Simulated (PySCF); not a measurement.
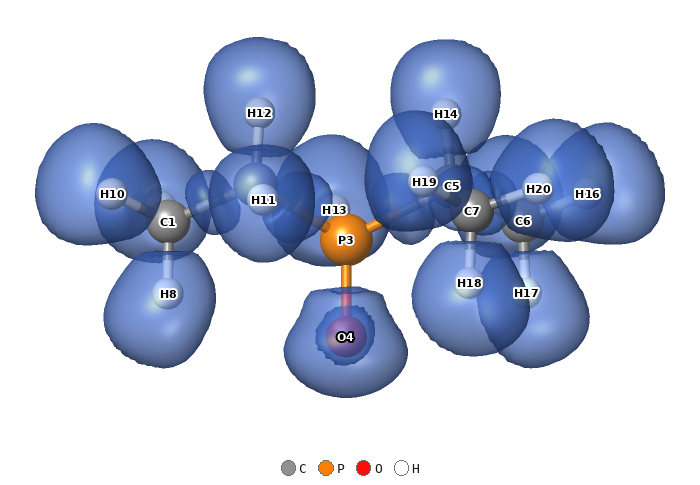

Figure. C₅H₁₃OP. Isosurface of the electron localisation function at 0.75 (blue), seen from one side. Core shells and regions of very low density are left out.

Geometry: GFN2-xTB.

The calculation used PySCF, PBE0/pcSseg-1, SCF density, gas phase, non-relativistic.

The calculation's input:

```
{"job": {"kind": "nmr", "xc": "PBE0", "basis": "pcSseg-1"}, "charge": 0, "multiplicity": 1}
C      3.011415    -0.063085    -0.216213
C      1.655927    -0.516093     0.307151
P      0.354683     0.342553    -0.662167
O      0.442575     1.803435    -0.620726
C     -1.289160    -0.340978    -0.169129
C     -2.301618     0.188170    -1.176151
C     -1.597875     0.129860     1.244850
H      3.080240     1.021551    -0.156328
H      3.132576    -0.352919    -1.259332
H      3.822437    -0.499796     0.363499
H      1.535970    -0.222277     1.353514
H      1.537595    -1.597049     0.227630
H      0.534855    -0.187374    -1.945458
H     -1.254855    -1.433362    -0.208964
H     -2.049618    -0.144673    -2.182636
H     -3.306303    -0.155121    -0.935848
H     -2.291624     1.276805    -1.164445
H     -1.492493     1.212868     1.296858
H     -0.914008    -0.317812     1.964532
H     -2.615868    -0.134023     1.526630
```

Run with:

```sh
OMP_NUM_THREADS=1 python probes_run.py task.json out
```

Q: What do the ELF domains correspond to?

A: The surface consists of three regions between bonded C–C atoms (shared pairs), two regions between bonded C–P atoms (shared pairs), 13 regions around hydrogen nuclei and one region wrapped around O (its lone pairs, merged into a ring or cap).

Values along some short contacts:
P–O (1.46 Å): the ELF peaks at about 0.80 between the atoms; a polar covalent bond. C–C (1.52 Å): the ELF peaks at about 0.95 between the atoms, as expected for a shared electron pair.

Time and hardware: the PBE0/pcSseg-1 NMR shielding run behind this (20 atoms in its input) needed 1.8 min of wall time on one thread (processor not recorded).
